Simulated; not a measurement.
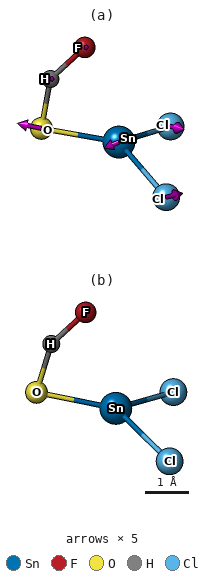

The structure of SnHOCl2F before (top) and after (bottom) a constrained relaxation, at one scale. The purple arrows give the displacements, magnified 5 times.

A ball-and-stick model, seen from a free direction.

The reaction that was planned forms F2–H4 and breaks Sn1–F2, O3–H4 (atoms numbered from 1 in input order).

The calculation used RKS PBE0-D4/def2-SVP.

Input
```yaml
crystal:
  periodic: [false, false, false]
  atoms:
    - {symbol: Sn, position_ang: [0.193800, 0.039600, 0.622600]}
    - {symbol: F, position_ang: [-0.884100, 0.247600, -1.717300]}
    - {symbol: O, position_ang: [0.824800, -1.031700, -0.727900]}
    - {symbol: H, position_ang: [-0.030900, -0.519700, -1.576300]}
    - {symbol: Cl, position_ang: [1.243800, 1.962400, 1.263800]}
    - {symbol: Cl, position_ang: [-1.347400, -0.698100, 2.135100]}
basis:
  gaussian: {orbitals: def2-SVP}
hamiltonian: {xc: pbe0, dispersion: d4}
relax: {f_tol: 0.04, max_steps: 150, escape_saddle: false, constraints: [{distance: [1, 3]}, {distance: [0, 1]}, {distance: [2, 3]}]}
```

Run as
```bash
dft run in.yaml --threads 4 --pin off --events-out ev --progress --plain --max-ram 9574MiB
```

> What changed between the two?

O3 moves most after the best rigid fit: 0.12 Å. Largest moves by element: O 0.12 Å, Cl 0.10 Å, Sn 0.08 Å, H 0.02 Å, F 0.02 Å. Among the contacts that change: Sn1–O3 1.836 → 1.889 Å, Sn1–Cl5 2.283 → 2.306 Å. Bond angles that change, for instance: Cl5–Sn1–Cl6 113.4° → 106.7°, O3–Sn1–Cl6 122.1° → 126.4°, O3–Sn1–Cl5 122.7° → 126.1°. The energy falls by 0.104 eV in 3 geometry steps. Largest force component left free by the constraints: 1.3 eV/Å at the start, 0.0086 eV/Å at the end. Cost: 9 s on 4 threads of Arm Neoverse V1, with other jobs on the host.
